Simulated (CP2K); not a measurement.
# GFN1-xTB run of AlGeH5SO (SMILES [OH][Al]([SH])[GeH3])

What is the vertical ionisation energy of AlGeH5SO at GFN1-xTB? 

The calculation is run with CP2K 2026.2.

3 further runs of the same task are left out: 1 that didn't finish, 2 set aside as unsound or not needed.

## (1) Starting point

The species is AlGeH5SO (9 atoms), meant as a singlet with charge 0. SMILES: `[OH][Al]([SH])[GeH3]`. Geometry: a GFN2-xTB relaxation, a rough one for these elements and not checked as a minimum. This is one conformer, not always the lowest.

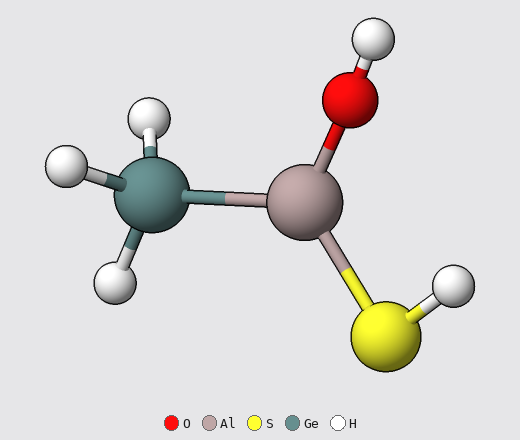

The structure, seen from a chosen angle (oxygen red, aluminium light grey, sulfur yellow, germanium teal, hydrogen white).

## (2) The energy at GFN1-xTB

The input, calc.inp:

```
&GLOBAL
    PROJECT_NAME calc
    RUN_TYPE ENERGY
    PRINT_LEVEL MEDIUM
&END GLOBAL
&FORCE_EVAL
    METHOD QS
    &DFT
        ! Quickstep
        &QS
            METHOD XTB
            EPS_DEFAULT 1.0E-10
            &XTB
                GFN_TYPE 1
                CHECK_ATOMIC_CHARGES F
            &END XTB
        &END QS
        &POISSON
            PERIODIC NONE
            POISSON_SOLVER ANALYTIC
        &END POISSON
        &SCF
            SCF_GUESS ATOMIC
            EPS_SCF 1.0E-06
            MAX_SCF 50
            &OT
                MINIMIZER DIIS
                PRECONDITIONER FULL_ALL
            &END OT
            &OUTER_SCF
                EPS_SCF 1.0E-06
                MAX_SCF 8
            &END OUTER_SCF
        &END SCF
        ! extra output
        &PRINT
            &MOMENTS
                PERIODIC F
                REFERENCE COM
                MAX_MOMENT 1
            &END MOMENTS
            &MO_CUBES
                NLUMO 1
                NHOMO -1
                WRITE_CUBE F
            &END MO_CUBES
            &HIRSHFELD OFF
            &END HIRSHFELD
        &END PRINT
    &END DFT
    ! atoms, cell and kinds
    &SUBSYS
        ! vacuum box
        &CELL
            ABC 13.2 13.1 11.1
            PERIODIC NONE
        &END CELL
        &COORD
            O      0.050500     1.777840    -0.850150
            Al     0.560070     0.344180    -0.231500
            S      2.717140    -0.102460    -0.278930
            Ge    -1.122910    -1.138220     0.674980
            H     -0.298390     2.587080    -1.197980
            H      2.944110     1.072090    -0.854030
            H     -2.303110    -1.349540    -0.240650
            H     -0.746960    -2.546380     1.049080
            H     -1.800440    -0.644590     1.929170
        &END COORD
        &TOPOLOGY
            &CENTER_COORDINATES
            &END CENTER_COORDINATES
        &END TOPOLOGY
    &END SUBSYS
&END FORCE_EVAL
```

Command:

```bash
$ OMP_NUM_THREADS=1 cp2k.psmp -i calc.inp > calc.out 2>&1
```

The log of the run:

```text
CP2K| version string:                                       CP2K version 2026.2
[...]
 GLOBAL| Method name                                                        CP2K
[...]
 GLOBAL| Run type                                                         ENERGY
[...]
                             - Atoms:                                          9
[...]
                             - Spherical basis functions:                     41
[...]
 Number of electrons:                                                         24
[...]
     1 OT DIIS     0.15E+00    0.0     0.14980283       -13.8869035721 -1.39E+01
[...]
    50 OT DIIS     0.15E+00    0.0     0.00000087       -14.1643114040 -4.32E-09
  *** SCF run converged in    50 steps ***
[...]
 TB_DIPOLE| Moment [Debye]          0.68908999       1.48105752      -0.78758906
 TB_DIPOLE| Derivative [a.u.]       0.00000000       0.00000000       0.00000000
[...]
 ENERGY| Total FORCE_EVAL ( QS ) energy [hartree]            -14.164311403980427
[...]
```

It took 1.9 s on 1 thread of Intel Xeon 6975P-C (Granite Rapids), shared host; peak memory 0.2 GiB.

## (3) The doublet cation at the same level

The input, calc.inp:

```
&global
    project calc
    run_type ENERGY
    print_level MEDIUM
&end global
&force_eval
    method Quickstep
    &dft
        charge 1
        multiplicity 2
        uks T
        &qs
            method XTB
            eps_default 1.0E-10
            &xtb
                gfn_type 1
                check_atomic_charges F
            &end xtb
        &end qs
        ! cluster boundary conditions
        &poisson
            periodic NONE
            poisson_solver ANALYTIC
        &end poisson
        ! self-consistent field
        &scf
            scf_guess ATOMIC
            eps_scf 1.0E-06
            max_scf 50
            &ot ON
                minimizer DIIS
                preconditioner FULL_ALL
            &end ot
            &outer_scf
                eps_scf 1.0E-06
                max_scf 5
            &end outer_scf
        &end scf
        ! extra output
        &print
            &moments
                periodic F
                reference COM
                max_moment 1
            &end moments
            &mo_cubes
                nlumo 5
                nhomo -1
                write_cube F
            &end mo_cubes
            &hirshfeld OFF
            &end hirshfeld
        &end print
    &end dft
    &subsys
        &cell
            abc [angstrom] 13.2 13.1 11.1
            periodic NONE
        &end cell
        &coord
            O      0.050500     1.777840    -0.850150
            Al     0.560070     0.344180    -0.231500
            S      2.717140    -0.102460    -0.278930
            Ge    -1.122910    -1.138220     0.674980
            H     -0.298390     2.587080    -1.197980
            H      2.944110     1.072090    -0.854030
            H     -2.303110    -1.349540    -0.240650
            H     -0.746960    -2.546380     1.049080
            H     -1.800440    -0.644590     1.929170
        &end coord
        &topology
            &center_coordinates
            &end center_coordinates
        &end topology
    &end subsys
&end force_eval
```

Command:

```bash
$ OMP_NUM_THREADS=1 cp2k.psmp calc.inp > calc.out
```

The log of the run:

```text
CP2K| version string:                                       CP2K version 2026.2
[...]
 GLOBAL| Method name                                                        CP2K
[...]
 GLOBAL| Run type                                                         ENERGY
[...]
                             - Atoms:                                          9
[...]
                             - Spherical basis functions:                     41
[...]
 Number of electrons:                                                         12
[...]
     1 OT DIIS     0.15E+00    0.0     0.09108300       -13.2932260888 -1.33E+01
[...]
    21 OT DIIS     0.15E+00    0.0     0.00000073       -13.6613245372 -3.21E-10
  *** SCF run converged in    21 steps ***
[...]
 TB_DIPOLE| Moment [Debye]          0.13529096       1.32307098      -0.64251898
 TB_DIPOLE| Derivative [a.u.]       0.00000000       0.00000000       0.00000000
[...]
 ENERGY| Total FORCE_EVAL ( QS ) energy [hartree]            -13.661324537230762
[...]
```

It took 1.4 s on 1 thread of Intel Xeon 6975P-C (Granite Rapids), shared host; peak memory 0.2 GiB.

## (4) Outcome

At GFN1-xTB:

```
                                                   quantity         value
                             singlet AlGeH5SO: total energy  -14.16431 Eh
singlet AlGeH5SO: dipole moment (from atomic charges alone)        1.81 D
                              singlet AlGeH5SO: HOMO energy     -11.20 eV
                        singlet AlGeH5SO: dispersion energy  -7.57 kJ/mol
                               doublet cation: total energy  -13.66132 Eh
         doublet cation: HOMO energy (highest over α and β)     -16.22 eV
                          doublet cation: dispersion energy  -7.57 kJ/mol
         vertical ionisation energy (to the doublet cation)     13.687 eV
```

In words: Removing an electron at fixed nuclei costs 13.69 eV (1321 kJ/mol). No empirical shift is applied, and without it xTB methods put this difference several eV too high. The dipole (singlet AlGeH5SO) comes from point charges on the atoms alone, without atomic dipoles, so it is partial.
